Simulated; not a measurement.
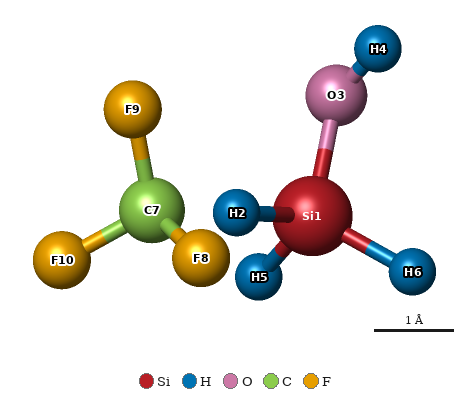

Figure 1. The structure as given in the input (ball-and-stick view, seen at a tilt; atoms are numbered from 1 in the order of the input). Bond lengths as drawn: C–F 1.33 to 1.34 Å, H–O 0.97 Å, H–Si 1.50 to 1.59 Å and O–Si 1.68 Å.

# Run report: CH$_{4}$F$_{3}$OSi, molecular dynamics (part 1 of 4)

The run: molecular dynamics of CH$_{4}$F$_{3}$OSi, multiplicity 2. Method and program: UKS PBE/def2-SVP.

It belongs to a series of runs on one base structure; here: dynamics from the highest image of the converged band. Figures and captions count atoms from 1; the log counts them from 0 in places.

Log
```
Engine: dft, x86_64-unknown-linux-gnu
Functional definition: PBE
  parameter kappa = 0.804
  parameter beta = 0.06672455060314922
  exchange = pbe_x(kappa = kappa, mu = beta*pi^2/3)
  correlation = pbe_c(beta = beta)
1173 factors; their error is unknown
mean field evaluation 1: about -19143.5314 eV, gradient 4.2e1 eV
mean field evaluation 2: about -19094.6885 eV, gradient 1.1e2 eV
mean field evaluation 4: about -19149.5199 eV, gradient 6.0e0 eV
mean field evaluation 8: about -19149.6288 eV, gradient 2.0e-1 eV
mean field evaluation 16: about -19149.5478 eV, gradient 2.2e-4 eV
mean field -19149.54777934 eV, -703.7329008612 hartree, gradient 6.6e-5 eV, S^2 0.752512; 0 other end points of the search recorded, 0 dependent functions left out
the calculation of the forces begins
reference -19149.54780729 eV, -703.7329018881 hartree; 30, 29 occupied and 78, 79 virtual orbitals, 1173 factors
md step     0: t =     0.00 fs  T =   100.0 K  F+E_penalty+E_count = -19149.54777934 eV  E_kin = 0.103408 eV  conserved = -19149.44437134 eV  (31 SCF iters)
these checks for a lower state are left out or cut short: starts, cluster_reference, orbital_swaps, neighbouring_geometries, increment
1173 factors; their error is unknown
mean field -19149.54636257 eV, -703.7328487958 hartree, gradient 9.9e-6 eV, S^2 0.752535; 0 other end points of the search recorded, 0 dependent functions left out
the calculation of the forces begins
reference -19149.54639054 eV, -703.7328498235 hartree; 30, 29 occupied and 78, 79 virtual orbitals, 1173 factors
md step     1: t =     0.50 fs  T =    98.6 K  F+E_penalty+E_count = -19149.54636257 eV  E_kin = 0.102002 eV  conserved = -19149.44436075 eV  (33 SCF iters)
[... from here on the SCF iterations and repeated set-up lines of each step are left out, up to the last step ...]
md step     2: t =     1.00 fs  T =    94.7 K  F+E_penalty+E_count = -19149.54227253 eV  E_kin = 0.097951 eV  conserved = -19149.44432145 eV  (33 SCF iters)
md step     3: t =     1.50 fs  T =    88.9 K  F+E_penalty+E_count = -19149.53614748 eV  E_kin = 0.091885 eV  conserved = -19149.44426251 eV  (32 SCF iters)
md step     4: t =     2.00 fs  T =    81.9 K  F+E_penalty+E_count = -19149.52893095 eV  E_kin = 0.084733 eV  conserved = -19149.44419784 eV  (32 SCF iters)
md step     5: t =     2.50 fs  T =    75.0 K  F+E_penalty+E_count = -19149.52165112 eV  E_kin = 0.077509 eV  conserved = -19149.44414167 eV  (33 SCF iters)
md step     6: t =     3.00 fs  T =    68.7 K  F+E_penalty+E_count = -19149.51519736 eV  E_kin = 0.071093 eV  conserved = -19149.44410463 eV  (27 SCF iters)
md step     7: t =     3.50 fs  T =    63.9 K  F+E_penalty+E_count = -19149.51015410 eV  E_kin = 0.066063 eV  conserved = -19149.44409129 eV  (26 SCF iters)
md step     8: t =     4.00 fs  T =    60.6 K  F+E_penalty+E_count = -19149.50673338 eV  E_kin = 0.062634 eV  conserved = -19149.44409895 eV  (27 SCF iters)
md step     9: t =     4.50 fs  T =    58.7 K  F+E_penalty+E_count = -19149.50481747 eV  E_kin = 0.060698 eV  conserved = -19149.44411969 eV  (27 SCF iters)
md step    10: t =     5.00 fs  T =    58.0 K  F+E_penalty+E_count = -19149.50408178 eV  E_kin = 0.059938 eV  conserved = -19149.44414425 eV  (27 SCF iters)
md step    11: t =     5.50 fs  T =    58.0 K  F+E_penalty+E_count = -19149.50413709 eV  E_kin = 0.059971 eV  conserved = -19149.44416606 eV  (27 SCF iters)
md step    12: t =     6.00 fs  T =    58.5 K  F+E_penalty+E_count = -19149.50462813 eV  E_kin = 0.060444 eV  conserved = -19149.44418377 eV  (27 SCF iters)
md step    13: t =     6.50 fs  T =    59.0 K  F+E_penalty+E_count = -19149.50525577 eV  E_kin = 0.061056 eV  conserved = -19149.44419964 eV  (27 SCF iters)
md step    14: t =     7.00 fs  T =    59.5 K  F+E_penalty+E_count = -19149.50574649 eV  E_kin = 0.061531 eV  conserved = -19149.44421546 eV  (27 SCF iters)
md step    15: t =     7.50 fs  T =    59.6 K  F+E_penalty+E_count = -19149.50582970 eV  E_kin = 0.061600 eV  conserved = -19149.44422970 eV  (27 SCF iters)
md step    16: t =     8.00 fs  T =    59.0 K  F+E_penalty+E_count = -19149.50527065 eV  E_kin = 0.061035 eV  conserved = -19149.44423553 eV  (26 SCF iters)
md step    17: t =     8.50 fs  T =    57.8 K  F+E_penalty+E_count = -19149.50396545 eV  E_kin = 0.059738 eV  conserved = -19149.44422715 eV  (26 SCF iters)
md step    18: t =     9.00 fs  T =    55.9 K  F+E_penalty+E_count = -19149.50203583 eV  E_kin = 0.057834 eV  conserved = -19149.44420200 eV  (27 SCF iters)
md step    19: t =     9.50 fs  T =    53.9 K  F+E_penalty+E_count = -19149.49986615 eV  E_kin = 0.055702 eV  conserved = -19149.44416452 eV  (28 SCF iters)
md step    20: t =    10.00 fs  T =    52.1 K  F+E_penalty+E_count = -19149.49804074 eV  E_kin = 0.053917 eV  conserved = -19149.44412359 eV  (28 SCF iters)
md step    21: t =    10.50 fs  T =    51.4 K  F+E_penalty+E_count = -19149.49720134 eV  E_kin = 0.053111 eV  conserved = -19149.44409030 eV  (32 SCF iters)
md step    22: t =    11.00 fs  T =    52.0 K  F+E_penalty+E_count = -19149.49787129 eV  E_kin = 0.053797 eV  conserved = -19149.44407402 eV  (27 SCF iters)
md step    23: t =    11.50 fs  T =    54.4 K  F+E_penalty+E_count = -19149.50030766 eV  E_kin = 0.056229 eV  conserved = -19149.44407894 eV  (27 SCF iters)
md step    24: t =    12.00 fs  T =    58.3 K  F+E_penalty+E_count = -19149.50442998 eV  E_kin = 0.060326 eV  conserved = -19149.44410399 eV  (27 SCF iters)
md step    25: t =    12.50 fs  T =    63.5 K  F+E_penalty+E_count = -19149.50984149 eV  E_kin = 0.065699 eV  conserved = -19149.44414224 eV  (27 SCF iters)
md step    26: t =    13.00 fs  T =    69.4 K  F+E_penalty+E_count = -19149.51593671 eV  E_kin = 0.071753 eV  conserved = -19149.44418394 eV  (33 SCF iters)
md step    27: t =    13.50 fs  T =    75.3 K  F+E_penalty+E_count = -19149.52205467 eV  E_kin = 0.077835 eV  conserved = -19149.44422014 eV  (33 SCF iters)
md step    28: t =    14.00 fs  T =    80.6 K  F+E_penalty+E_count = -19149.52762149 eV  E_kin = 0.083376 eV  conserved = -19149.44424587 eV  (33 SCF iters)
md step    29: t =    14.50 fs  T =    85.1 K  F+E_penalty+E_count = -19149.53222995 eV  E_kin = 0.087968 eV  conserved = -19149.44426185 eV  (33 SCF iters)
md step    30: t =    15.00 fs  T =    88.3 K  F+E_penalty+E_count = -19149.53563111 eV  E_kin = 0.091359 eV  conserved = -19149.44427228 eV  (33 SCF iters)
md step    31: t =    15.50 fs  T =    90.3 K  F+E_penalty+E_count = -19149.53766647 eV  E_kin = 0.093385 eV  conserved = -19149.44428171 eV  (33 SCF iters)
md step    32: t =    16.00 fs  T =    90.8 K  F+E_penalty+E_count = -19149.53820306 eV  E_kin = 0.093913 eV  conserved = -19149.44428969 eV  (33 SCF iters)
md step    33: t =    16.50 fs  T =    89.8 K  F+E_penalty+E_count = -19149.53714034 eV  E_kin = 0.092851 eV  conserved = -19149.44428925 eV  (33 SCF iters)
md step    34: t =    17.00 fs  T =    87.3 K  F+E_penalty+E_count = -19149.53450748 eV  E_kin = 0.090235 eV  conserved = -19149.44427272 eV  (33 SCF iters)
md step    35: t =    17.50 fs  T =    83.5 K  F+E_penalty+E_count = -19149.53059062 eV  E_kin = 0.086356 eV  conserved = -19149.44423448 eV  (33 SCF iters)
md step    36: t =    18.00 fs  T =    79.1 K  F+E_penalty+E_count = -19149.52601091 eV  E_kin = 0.081834 eV  conserved = -19149.44417676 eV  (33 SCF iters)
md step    37: t =    18.50 fs  T =    75.0 K  F+E_penalty+E_count = -19149.52168052 eV  E_kin = 0.077569 eV  conserved = -19149.44411155 eV  (33 SCF iters)
md step    38: t =    19.00 fs  T =    72.1 K  F+E_penalty+E_count = -19149.51862564 eV  E_kin = 0.074571 eV  conserved = -19149.44405447 eV  (33 SCF iters)
md step    39: t =    19.50 fs  T =    71.3 K  F+E_penalty+E_count = -19149.51774172 eV  E_kin = 0.073722 eV  conserved = -19149.44402007 eV  (28 SCF iters)
md step    40: t =    20.00 fs  T =    73.1 K  F+E_penalty+E_count = -19149.51956770 eV  E_kin = 0.075552 eV  conserved = -19149.44401597 eV  (28 SCF iters)
md step    41: t =    20.50 fs  T =    77.5 K  F+E_penalty+E_count = -19149.52416624 eV  E_kin = 0.080126 eV  conserved = -19149.44404014 eV  (33 SCF iters)
md step    42: t =    21.00 fs  T =    84.2 K  F+E_penalty+E_count = -19149.53115524 eV  E_kin = 0.087074 eV  conserved = -19149.44408097 eV  (32 SCF iters)
md step    43: t =    21.50 fs  T =    92.6 K  F+E_penalty+E_count = -19149.53988643 eV  E_kin = 0.095765 eV  conserved = -19149.44412104 eV  (33 SCF iters)
md step    44: t =    22.00 fs  T =   102.1 K  F+E_penalty+E_count = -19149.54971681 eV  E_kin = 0.105574 eV  conserved = -19149.44414232 eV  (32 SCF iters)
md step    45: t =    22.50 fs  T =   112.3 K  F+E_penalty+E_count = -19149.56029081 eV  E_kin = 0.116159 eV  conserved = -19149.44413166 eV  (32 SCF iters)
md step    46: t =    23.00 fs  T =   123.5 K  F+E_penalty+E_count = -19149.57174679 eV  E_kin = 0.127662 eV  conserved = -19149.44408498 eV  (32 SCF iters)
md step    47: t =    23.50 fs  T =   136.1 K  F+E_penalty+E_count = -19149.58478765 eV  E_kin = 0.140781 eV  conserved = -19149.44400661 eV  (32 SCF iters)
md step    48: t =    24.00 fs  T =   151.5 K  F+E_penalty+E_count = -19149.60061399 eV  E_kin = 0.156706 eV  conserved = -19149.44390760 eV  (33 SCF iters)
md step    49: t =    24.50 fs  T =   171.1 K  F+E_penalty+E_count = -19149.62076604 eV  E_kin = 0.176966 eV  conserved = -19149.44379994 eV  (33 SCF iters)
md step    50: t =    25.00 fs  T =   196.6 K  F+E_penalty+E_count = -19149.64695192 eV  E_kin = 0.203257 eV  conserved = -19149.44369454 eV  (34 SCF iters)
md step    51: t =    25.50 fs  T =   229.5 K  F+E_penalty+E_count = -19149.68089766 eV  E_kin = 0.237290 eV  conserved = -19149.44360732 eV  (34 SCF iters)
md step    52: t =    26.00 fs  T =   271.3 K  F+E_penalty+E_count = -19149.72414642 eV  E_kin = 0.280577 eV  conserved = -19149.44356896 eV  (34 SCF iters)
md step    53: t =    26.50 fs  T =   323.0 K  F+E_penalty+E_count = -19149.77763061 eV  E_kin = 0.333982 eV  conserved = -19149.44364817 eV  (34 SCF iters)
md step    54: t =    27.00 fs  T =   383.7 K  F+E_penalty+E_count = -19149.84073065 eV  E_kin = 0.396763 eV  conserved = -19149.44396732 eV  (33 SCF iters)
md step    55: t =    27.50 fs  T =   449.6 K  F+E_penalty+E_count = -19149.90959558 eV  E_kin = 0.464894 eV  conserved = -19149.44470173 eV  (33 SCF iters)
md step    56: t =    28.00 fs  T =   511.3 K  F+E_penalty+E_count = -19149.97479302 eV  E_kin = 0.528766 eV  conserved = -19149.44602694 eV  (33 SCF iters)
md step    57: t =    28.50 fs  T =   552.4 K  F+E_penalty+E_count = -19150.01919433 eV  E_kin = 0.571247 eV  conserved = -19149.44794734 eV  (33 SCF iters)
md step    58: t =    29.00 fs  T =   550.0 K  F+E_penalty+E_count = -19150.01873664 eV  E_kin = 0.568769 eV  conserved = -19149.44996719 eV  (33 SCF iters)
md step    59: t =    29.50 fs  T =   483.5 K  F+E_penalty+E_count = -19149.95078341 eV  E_kin = 0.500020 eV  conserved = -19149.45076343 eV  (32 SCF iters)
md step    60: t =    30.00 fs  T =   353.2 K  F+E_penalty+E_count = -19149.81380165 eV  E_kin = 0.365194 eV  conserved = -19149.44860749 eV  (32 SCF iters)
md step    61: t =    30.50 fs  T =   199.9 K  F+E_penalty+E_count = -19149.65014007 eV  E_kin = 0.206696 eV  conserved = -19149.44344436 eV  (31 SCF iters)
md step    62: t =    31.00 fs  T =    99.5 K  F+E_penalty+E_count = -19149.54188505 eV  E_kin = 0.102922 eV  conserved = -19149.43896337 eV  (32 SCF iters)
md step    63: t =    31.50 fs  T =   112.4 K  F+E_penalty+E_count = -19149.55585090 eV  E_kin = 0.116192 eV  conserved = -19149.43965894 eV  (33 SCF iters)
md step    64: t =    32.00 fs  T =   229.3 K  F+E_penalty+E_count = -19149.68185458 eV  E_kin = 0.237075 eV  conserved = -19149.44477910 eV  (32 SCF iters)
md step    65: t =    32.50 fs  T =   380.4 K  F+E_penalty+E_count = -19149.84282565 eV  E_kin = 0.393391 eV  conserved = -19149.44943419 eV  (32 SCF iters)
md step    66: t =    33.00 fs  T =   495.1 K  F+E_penalty+E_count = -19149.96276008 eV  E_kin = 0.511952 eV  conserved = -19149.45080843 eV  (32 SCF iters)
md step    67: t =    33.50 fs  T =   542.5 K  F+E_penalty+E_count = -19150.01056592 eV  E_kin = 0.560968 eV  conserved = -19149.44959804 eV  (32 SCF iters)
md step    68: t =    34.00 fs  T =   529.1 K  F+E_penalty+E_count = -19149.99466696 eV  E_kin = 0.547126 eV  conserved = -19149.44754081 eV  (32 SCF iters)
md step    69: t =    34.50 fs  T =   477.2 K  F+E_penalty+E_count = -19149.93925778 eV  E_kin = 0.493514 eV  conserved = -19149.44574397 eV  (33 SCF iters)
md step    70: t =    35.00 fs  T =   408.9 K  F+E_penalty+E_count = -19149.86737482 eV  E_kin = 0.422825 eV  conserved = -19149.44454945 eV  (33 SCF iters)
md step    71: t =    35.50 fs  T =   339.3 K  F+E_penalty+E_count = -19149.79476913 eV  E_kin = 0.350870 eV  conserved = -19149.44389873 eV  (33 SCF iters)
md step    72: t =    36.00 fs  T =   276.9 K  F+E_penalty+E_count = -19149.72999936 eV  E_kin = 0.286378 eV  conserved = -19149.44362120 eV  (33 SCF iters)
md step    73: t =    36.50 fs  T =   225.3 K  F+E_penalty+E_count = -19149.67653048 eV  E_kin = 0.232967 eV  conserved = -19149.44356374 eV  (33 SCF iters)
md step    74: t =    37.00 fs  T =   184.9 K  F+E_penalty+E_count = -19149.63479183 eV  E_kin = 0.191171 eV  conserved = -19149.44362123 eV  (33 SCF iters)
md step    75: t =    37.50 fs  T =   154.6 K  F+E_penalty+E_count = -19149.60362648 eV  E_kin = 0.159896 eV  conserved = -19149.44373080 eV  (33 SCF iters)
md step    76: t =    38.00 fs  T =   132.8 K  F+E_penalty+E_count = -19149.58117133 eV  E_kin = 0.137315 eV  conserved = -19149.44385600 eV  (34 SCF iters)
md step    77: t =    38.50 fs  T =   117.4 K  F+E_penalty+E_count = -19149.56536924 eV  E_kin = 0.121394 eV  conserved = -19149.44397512 eV  (34 SCF iters)
md step    78: t =    39.00 fs  T =   106.6 K  F+E_penalty+E_count = -19149.55428266 eV  E_kin = 0.110208 eV  conserved = -19149.44407458 eV  (34 SCF iters)
md step    79: t =    39.50 fs  T =    98.8 K  F+E_penalty+E_count = -19149.54630330 eV  E_kin = 0.102159 eV  conserved = -19149.44414395 eV  (34 SCF iters)
md step    80: t =    40.00 fs  T =    93.0 K  F+E_penalty+E_count = -19149.54029751 eV  E_kin = 0.096118 eV  conserved = -19149.44417966 eV  (34 SCF iters)
md step    81: t =    40.50 fs  T =    88.5 K  F+E_penalty+E_count = -19149.53566528 eV  E_kin = 0.091481 eV  conserved = -19149.44418431 eV  (34 SCF iters)
md step    82: t =    41.00 fs  T =    85.2 K  F+E_penalty+E_count = -19149.53229876 eV  E_kin = 0.088132 eV  conserved = -19149.44416705 eV  (33 SCF iters)
md step    83: t =    41.50 fs  T =    83.5 K  F+E_penalty+E_count = -19149.53043625 eV  E_kin = 0.086294 eV  conserved = -19149.44414206 eV  (33 SCF iters)
md step    84: t =    42.00 fs  T =    83.5 K  F+E_penalty+E_count = -19149.53044884 eV  E_kin = 0.086327 eV  conserved = -19149.44412183 eV  (33 SCF iters)
md step    85: t =    42.50 fs  T =    85.6 K  F+E_penalty+E_count = -19149.53264367 eV  E_kin = 0.088531 eV  conserved = -19149.44411306 eV  (33 SCF iters)
md step    86: t =    43.00 fs  T =    90.0 K  F+E_penalty+E_count = -19149.53715923 eV  E_kin = 0.093045 eV  conserved = -19149.44411403 eV  (33 SCF iters)
md step    87: t =    43.50 fs  T =    96.6 K  F+E_penalty+E_count = -19149.54399033 eV  E_kin = 0.099874 eV  conserved = -19149.44411668 eV  (33 SCF iters)
md step    88: t =    44.00 fs  T =   105.4 K  F+E_penalty+E_count = -19149.55311087 eV  E_kin = 0.109000 eV  conserved = -19149.44411133 eV  (33 SCF iters)
md step    89: t =    44.50 fs  T =   116.6 K  F+E_penalty+E_count = -19149.56462055 eV  E_kin = 0.120529 eV  conserved = -19149.44409198 eV  (33 SCF iters)
md step    90: t =    45.00 fs  T =   130.3 K  F+E_penalty+E_count = -19149.57884227 eV  E_kin = 0.134785 eV  conserved = -19149.44405768 eV  (33 SCF iters)
md step    91: t =    45.50 fs  T =   147.3 K  F+E_penalty+E_count = -19149.59634077 eV  E_kin = 0.152329 eV  conserved = -19149.44401184 eV  (33 SCF iters)
md step    92: t =    46.00 fs  T =   168.2 K  F+E_penalty+E_count = -19149.61787450 eV  E_kin = 0.173914 eV  conserved = -19149.44396038 eV  (34 SCF iters)
md step    93: t =    46.50 fs  T =   193.8 K  F+E_penalty+E_count = -19149.64431233 eV  E_kin = 0.200401 eV  conserved = -19149.44391127 eV  (34 SCF iters)
md step    94: t =    47.00 fs  T =   225.0 K  F+E_penalty+E_count = -19149.67652818 eV  E_kin = 0.232652 eV  conserved = -19149.44387579 eV  (34 SCF iters)
md step    95: t =    47.50 fs  T =   262.4 K  F+E_penalty+E_count = -19149.71524387 eV  E_kin = 0.271366 eV  conserved = -19149.44387796 eV  (34 SCF iters)
md step    96: t =    48.00 fs  T =   306.3 K  F+E_penalty+E_count = -19149.76070808 eV  E_kin = 0.316741 eV  conserved = -19149.44396674 eV  (34 SCF iters)
md step    97: t =    48.50 fs  T =   355.7 K  F+E_penalty+E_count = -19149.81203464 eV  E_kin = 0.367806 eV  conserved = -19149.44422891 eV  (34 SCF iters)
md step    98: t =    49.00 fs  T =   407.3 K  F+E_penalty+E_count = -19149.86601659 eV  E_kin = 0.421221 eV  conserved = -19149.44479523 eV  (33 SCF iters)
md step    99: t =    49.50 fs  T =   454.1 K  F+E_penalty+E_count = -19149.91539768 eV  E_kin = 0.469595 eV  conserved = -19149.44580266 eV  (33 SCF iters)
md step   100: t =    50.00 fs  T =   483.5 K  F+E_penalty+E_count = -19149.94721591 eV  E_kin = 0.499943 eV  conserved = -19149.44727255 eV  (33 SCF iters)
md step   101: t =    50.50 fs  T =   478.0 K  F+E_penalty+E_count = -19149.94313163 eV  E_kin = 0.494269 eV  conserved = -19149.44886301 eV  (33 SCF iters)
md step   102: t =    51.00 fs  T =   421.3 K  F+E_penalty+E_count = -19149.88529027 eV  E_kin = 0.435683 eV  conserved = -19149.44960753 eV  (32 SCF iters)
md step   103: t =    51.50 fs  T =   312.0 K  F+E_penalty+E_count = -19149.77082857 eV  E_kin = 0.322683 eV  conserved = -19149.44814547 eV  (33 SCF iters)
md step   104: t =    52.00 fs  T =   179.9 K  F+E_penalty+E_count = -19149.63015864 eV  E_kin = 0.186013 eV  conserved = -19149.44414550 eV  (33 SCF iters)
md step   105: t =    52.50 fs  T =    85.1 K  F+E_penalty+E_count = -19149.52809456 eV  E_kin = 0.088046 eV  conserved = -19149.44004822 eV  (33 SCF iters)
md step   106: t =    53.00 fs  T =    83.9 K  F+E_penalty+E_count = -19149.52638032 eV  E_kin = 0.086733 eV  conserved = -19149.43964732 eV  (33 SCF iters)
md step   107: t =    53.50 fs  T =   181.2 K  F+E_penalty+E_count = -19149.63082985 eV  E_kin = 0.187403 eV  conserved = -19149.44342638 eV  (32 SCF iters)
md step   108: t =    54.00 fs  T =   325.9 K  F+E_penalty+E_count = -19149.78484262 eV  E_kin = 0.336986 eV  conserved = -19149.44785633 eV  (32 SCF iters)
md step   109: t =    54.50 fs  T =   452.8 K  F+E_penalty+E_count = -19149.91819748 eV  E_kin = 0.468280 eV  conserved = -19149.44991705 eV  (32 SCF iters)
md step   110: t =    55.00 fs  T =   524.6 K  F+E_penalty+E_count = -19149.99195924 eV  E_kin = 0.542482 eV  conserved = -19149.44947747 eV  (32 SCF iters)
md step   111: t =    55.50 fs  T =   537.9 K  F+E_penalty+E_count = -19150.00411731 eV  E_kin = 0.556243 eV  conserved = -19149.44787419 eV  (32 SCF iters)
md step   112: t =    56.00 fs  T =   508.6 K  F+E_penalty+E_count = -19149.97218047 eV  E_kin = 0.525945 eV  conserved = -19149.44623500 eV  (33 SCF iters)
```

The PBE/def2-SVP dynamics run behind this (10 atoms in its input) took 5.9 min of wall time on 4 threads of Intel Xeon Platinum 8259CL (Skylake/Cascade Lake), with a peak memory of 0.21 GiB. Command: `dft run input.yaml --threads 4 --pin off --max-ram 5120MiB --backend cpu --events-out ev --progress --plain --runs-dir out`. The host was shared with other jobs. The program was a development build.
